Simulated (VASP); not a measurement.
Run report: Si$_{4}$HO, workfunction calculation (part 1 of 2)

- system: Si$_{4}$HO (slab, 12 atoms in the cell)
- method: Kohn-Sham DFT of a periodic cell, PBE, VASP PAW PBE potentials, recommended, no spin polarisation (VASP 6.6.1)

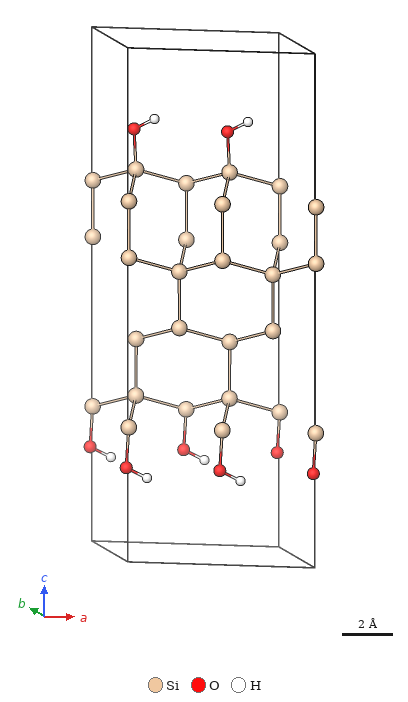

**Figure 1.** The input geometry (ball-and-stick view of the 2 × 1 repeat of the cell, with the vacuum cut short, seen slightly off an axis).

INCAR
```
PREC = Accurate ; ENCUT = 400
EDIFF = 1E-6 ; ISMEAR = 0
SIGMA = 0.02 ; LREAL = F
LASPH = T ; NELM = 80
ALGO = Fast ; ISIF = 2
LWAVE = F ; LCHARG = T
GGA = PE ; LELF = T
LVHAR = T ; LVACPOTAV = T
```

KPOINTS
```
Automatic mesh
0
Gamma
  8 8 1
```

POSCAR
```
Si4HO
1.0
    3.8400000000      0.0000000000      0.0000000000
   -1.9200000000      3.3255380000      0.0000000000
    0.0000000000      0.0000000000     28.1920000000
Si O H
8 2 2
Direct
    0.0060875000      0.9919590000      0.3181370000
    0.3406950000      0.6596980000      0.3460920000
    0.3469150000      0.6678770000      0.4299350000
    0.6798700000      0.3344570000      0.4581220000
    0.6784670000      0.3335000000      0.5419800000
    0.0119220000      0.0001678000      0.5701010000
    0.0150160000      0.0083102000      0.6538580000
    0.3483520000      0.6765310000      0.6818640000
    0.3337690000      0.6949600000      0.7415940000
    0.9732710000      0.9759270000      0.2584090000
    0.5410830000      0.6667450000      0.7581100000
    0.2233740000      0.0500080000      0.2417970000
```

Launched with:
```bash
cat potpaw_PBE.64/Si/POTCAR potpaw_PBE.64/O/POTCAR potpaw_PBE.64/H/POTCAR > POTCAR
mpirun -np 1 vasp_std > vasp.out
```

OSZICAR
```
N       E                     dE             d eps       ncg     rms          rms(c)
DAV:   1     0.244473907623E+03    0.24447E+03   -0.15202E+04  2048   0.975E+02
DAV:   2    -0.348522856924E+02   -0.27933E+03   -0.26990E+03  2746   0.218E+02
DAV:   3    -0.686842572379E+02   -0.33832E+02   -0.33443E+02  2480   0.830E+01
DAV:   4    -0.698651195585E+02   -0.11809E+01   -0.11778E+01  2764   0.173E+01
DAV:   5    -0.698999501423E+02   -0.34831E-01   -0.34822E-01  2880   0.268E+00    0.151E+01
RMM:   6    -0.661790003969E+02    0.37209E+01   -0.16322E+01  2486   0.180E+01    0.744E+00
RMM:   7    -0.660354518938E+02    0.14355E+00   -0.21275E+00  2515   0.661E+00    0.404E+00
RMM:   8    -0.659257147976E+02    0.10974E+00   -0.40730E-01  2434   0.322E+00    0.446E-01
RMM:   9    -0.659316300893E+02   -0.59153E-02   -0.12128E-01  2866   0.143E+00    0.365E-01
RMM:  10    -0.659310456421E+02    0.58445E-03   -0.17394E-02  2814   0.552E-01    0.235E-01
RMM:  11    -0.659299217919E+02    0.11239E-02   -0.67660E-03  2503   0.384E-01    0.935E-02
RMM:  12    -0.659298029390E+02    0.11885E-03   -0.23494E-03  2560   0.198E-01    0.374E-02
RMM:  13    -0.659303886853E+02   -0.58575E-03   -0.17803E-03  2600   0.165E-01    0.580E-02
RMM:  14    -0.659305998032E+02   -0.21112E-03   -0.74109E-04  2532   0.119E-01    0.150E-02
RMM:  15    -0.659308115138E+02   -0.21171E-03   -0.11151E-04  2544   0.466E-02    0.754E-03
RMM:  16    -0.659308334744E+02   -0.21961E-04   -0.42666E-05  2545   0.263E-02    0.632E-03
RMM:  17    -0.659309089799E+02   -0.75506E-04   -0.13493E-05  2415   0.144E-02    0.325E-03
RMM:  18    -0.659310417791E+02   -0.13280E-03   -0.13649E-05  2298   0.127E-02    0.243E-03
RMM:  19    -0.659310756371E+02   -0.33858E-04   -0.34099E-06  1922   0.628E-03    0.186E-03
RMM:  20    -0.659311077136E+02   -0.32076E-04   -0.46449E-06  1995   0.747E-03    0.194E-03
RMM:  21    -0.659311125442E+02   -0.48306E-05   -0.57373E-07  1585   0.291E-03    0.861E-04
RMM:  22    -0.659311203094E+02   -0.77653E-05   -0.88810E-07  1650   0.322E-03    0.483E-04
RMM:  23    -0.659311206111E+02   -0.30164E-06   -0.78113E-08  1032   0.130E-03
   1 F= -.65931121E+02 E0= -.65931121E+02  d E =-.147409E-13
```

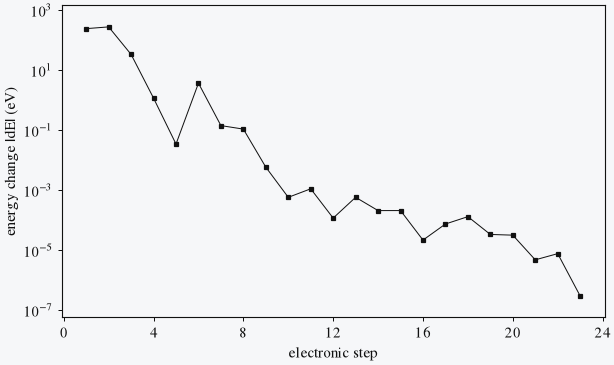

**Figure 2.** Convergence of the self-consistent field: energy change |dE| against the electronic step. It takes 23 electronic steps. The density is held fixed in the first few steps, and dE rises again when its update begins.

Parts of OUTCAR
```
PREC = Accurate
   ENCUT = 400
   EDIFF = 1E-6
   ISMEAR = 0
   LREAL = F
   LASPH = T
   NELM = 80
   ISIF = 2
   GGA = PE

 ion  position               nearest neighbor table
   1  0.006  0.992  0.318-  10 1.69   2 2.35   2 2.35   2 2.36
   2  0.341  0.660  0.346-   1 2.35   1 2.35   1 2.36   3 2.36
   3  0.347  0.668  0.430-   4 2.35   4 2.35   4 2.36   2 2.36
   4  0.680  0.334  0.458-   3 2.35   3 2.35   3 2.36   5 2.36
   5  0.678  0.334  0.542-   6 2.35   6 2.35   6 2.35   4 2.36
   6  0.012  0.000  0.570-   5 2.35   5 2.35   5 2.35   7 2.36
   7  0.015  0.008  0.654-   8 2.35   8 2.35   8 2.36   6 2.36
   8  0.348  0.677  0.682-   9 1.69   7 2.35   7 2.35   7 2.36
   9  0.334  0.695  0.742-  11 0.97   8 1.69
  10  0.973  0.976  0.258-  12 0.97   1 1.69
  11  0.541  0.667  0.758-   9 0.97
  12  0.223  0.050  0.242-  10 0.97

  LATTYP: Found a hexagonal cell.
 ALAT       =     3.8400000000
 C/A-ratio  =     7.3416666667

  Lattice vectors:

 A1 = (   3.8400000000,   0.0000000000,   0.0000000000)
 A2 = (  -1.9200000000,   3.3255380000,   0.0000000000)
 A3 = (   0.0000000000,   0.0000000000,  28.1920000000)

Analysis of symmetry for initial positions (statically):
=====================================================================
 Subroutine PRICEL returns:
 Original cell was already a primitive cell.

 Routine SETGRP: Setting up the symmetry group for a
 hexagonal supercell.

 Subroutine GETGRP returns: Found  1 space group operations
 (whereof  1 operations were pure point group operations)
 out of a pool of 24 trial point group operations.

The static configuration has the point symmetry C_1 .

Analysis of symmetry for dynamics (positions and initial velocities):
=====================================================================
 Subroutine PRICEL returns:
 Original cell was already a primitive cell.

 Routine SETGRP: Setting up the symmetry group for a
 hexagonal supercell.

 Subroutine GETGRP returns: Found  1 space group operations
 (whereof  1 operations were pure point group operations)
 out of a pool of 24 trial point group operations.

The dynamic configuration has the point symmetry C_1 .

 Subroutine INISYM returns: Found  1 space group operations
 (whereof  1 operations are pure point group operations),
 and found     1 'primitive' translations

----------------------------------------------------------------------------------------

                                     Primitive cell

  volume of cell :     360.0137

  direct lattice vectors                    reciprocal lattice vectors
     3.840000000  0.000000000  0.000000000     0.260416667  0.150351612  0.000000000
    -1.920000000  3.325538000  0.000000000     0.000000000  0.300703225  0.000000000
     0.000000000  0.000000000 28.192000000     0.000000000  0.000000000  0.035471056

  length of vectors
     3.840000000  3.840000389 28.192000000     0.300703255  0.300703225  0.035471056

  position of ions in fractional coordinates (direct lattice)
     0.006087500  0.991959000  0.318137000
     0.340695000  0.659698000  0.346092000
     0.346915000  0.667877000  0.429935000
     0.679870000  0.334457000  0.458122000
     0.678467000  0.333500000  0.541980000
     0.011922000  0.000167800  0.570101000
     0.015016000  0.008310200  0.653858000
     0.348352000  0.676531000  0.681864000
     0.333769000  0.694960000  0.741594000
     0.973271000  0.975927000  0.258409000
     0.541083000  0.666745000  0.758110000
     0.223374000  0.050008000  0.241797000

  ion indices of the primitive-cell ions
   primitive index   ion index
                 1           1
                 2           2
                 3           3
                 4           4
                 5           5
                 6           6
                 7           7
                 8           8
                 9           9
                10          10
                11          11
                12          12

----------------------------------------------------------------------------------------

 KPOINTS: Automatic mesh

Automatic generation of k-mesh.
 Grid dimensions read from file:
 generate k-points for:    8    8    1

 Generating k-lattice:

  Cartesian coordinates                     Fractional coordinates (reciprocal lattice)
     0.032552083  0.018793952  0.000000000     0.125000000  0.000000000  0.000000000
     0.000000000  0.037587903  0.000000000     0.000000000  0.125000000  0.000000000
     0.000000000  0.000000000  0.035471056     0.000000000  0.000000000  1.000000000

  Length of vectors
     0.037587907  0.037587903  0.035471056

  Shift w.r.t. Gamma in fractional coordinates (k-lattice)
     0.000000000  0.000000000  0.000000000

 Subroutine IBZKPT returns following result:
 ===========================================

 Found     34 irreducible k-points:

 Following reciprocal coordinates:
            Coordinates               Weight
  0.000000  0.000000  0.000000      1.000000
  0.125000 -0.000000  0.000000      2.000000
  0.000000  0.125000  0.000000      2.000000
 -0.125000  0.125000  0.000000      2.000000
  0.250000 -0.000000  0.000000      2.000000
  0.000000  0.250000  0.000000      2.000000
 -0.250000  0.250000  0.000000      2.000000
  0.375000  0.000000  0.000000      2.000000
  0.000000  0.375000  0.000000      2.000000
 -0.375000  0.375000  0.000000      2.000000
  0.500000 -0.000000  0.000000      1.000000
  0.000000  0.500000  0.000000      1.000000
  0.500000  0.500000  0.000000      1.000000
  0.125000  0.125000  0.000000      2.000000
 -0.125000  0.250000  0.000000      2.000000
 -0.250000  0.125000  0.000000      2.000000
  0.250000  0.125000  0.000000      2.000000
 -0.125000  0.375000  0.000000      2.000000
 -0.375000  0.250000  0.000000      2.000000
 -0.250000  0.375000  0.000000      2.000000
  0.125000  0.250000  0.000000      2.000000
  0.375000 -0.125000  0.000000      2.000000
  0.375000  0.125000  0.000000      2.000000
 -0.125000  0.500000  0.000000      2.000000
 [... further k-points ...]
   k-points           NKPTS =     34   k-points in BZ     NKDIM =     34   number of bands    NBANDS=     30
   number of dos      NEDOS =    301   number of ions     NIONS =     12
   total plane-waves  NPLWV = 150528
   dimension x,y,z NGX =    28 NGY =   28 NGZ =  192
   dimension x,y,z NGXF=    56 NGYF=   56 NGZF=  384
   ions per type =               8   2   2
   NGX,Y,Z   is equivalent  to a cutoff of  12.12, 12.12, 11.32 a.u.
   NGXF,Y,Z  is equivalent  to a cutoff of  24.24, 24.24, 22.64 a.u.
 SYSTEM =  unknown system
   PREC   = accura    normal or accurate (medium, high low for compatibility)
   ISTART =      0    job   : 0-new  1-cont  2-samecut
   ICHARG =      2    charge: 1-file 2-atom 10-const
   ISPIN  =      1    spin polarized calculation?
   LNONCOLLINEAR =      F non collinear calculations
   LSORBIT =      F    spin-orbit coupling
   LASPH  =      T    aspherical Exc in radial PAW
   ENCUT  =  400.0 eV  29.40 Ry    5.42 a.u.   6.26  6.26 45.97*2*pi/ulx,y,z
   NELM   =     80;   NELMIN=  2; NELMDL= -5     # of ELM steps
   EDIFF  = 0.1E-05   stopping-criterion for ELM
   LREAL  =      F    real-space projection
   EDIFFG = 0.1E-04   stopping-criterion for IOM
   NSW    =      0    number of steps for IOM
   IBRION =     -1    ionic relax: 0-MD 1-quasi-New 2-CG
   NFREE  =      0    steps in history (QN), initial steepest desc. (CG)
   ISIF   =      2    stress and relaxation
   ISYM   =      2    0-nonsym 1-usesym 2-fastsym
   POTIM  = 0.5000    time-step for ionic-motion
   TEBEG  =    0.0;   TEEND  =   0.0 temperature during run
   PSTRESS=    0.0 pullay stress
   NELECT =      46.0000    total number of electrons
   NUPDOWN=      -1.0000    fix difference up-down
   EMIN   =  10.00;   EMAX   =-10.00  energy-range for DOS
   EFERMI =   0.00;   METHOD = LEGACY
   ISMEAR =     0;   SIGMA  =   0.02  broadening in eV -4-tet -1-fermi 0-gaus
   EFERMI_NEDOS =   21; number of points for ismear=-14 and -15
   IALGO  =     68    algorithm
   IMIX   =      4    mixing-type and parameters
     AMIX     =   0.40;   BMIX     =  1.00
     AMIX_MAG =   1.60;   BMIX_MAG =  1.00
  volume/ion in A,a.u.               =      30.00       202.46
  Fermi-wavevector in a.u.,A,eV,Ry     =   0.824558  1.558188  9.250541  0.679896
  Thomas-Fermi vector in A             =   1.936263
   LORBIT       =      0    0 simple, 1 ext, 2 COOP (PROOUT), +10 PAW based schemes
   GGA     = PE    functional components
   LHFCALC =     F    Hartree Fock is set to
   AEXX    =    0.0000 exact exchange contribution
   IVDW    =     0    specifies the selected vdW correction
   LEPSILON=     F    determine dielectric tensor
   LRPA    =     F    only Hartree local field effects (RPA)
 non-spin polarized calculation
 RMM-DIIS sequential band-by-band and
 Gauss-broadening in eV      SIGMA  =   0.02
  energy-cutoff  :      400.00
  volume of cell :      360.01
 maximum number of plane-waves:      6607
 NGX is ok and might be reduce to    28
   NGX = 13   NGY = 13   NGZ = 91

 number of electron      45.9999999 magnetization
```

Time and hardware: the VASP run behind this took 6.2 min of wall time on one MPI rank of Intel Xeon Platinum 8559C (Emerald Rapids). The host was shared, so the time is rough.
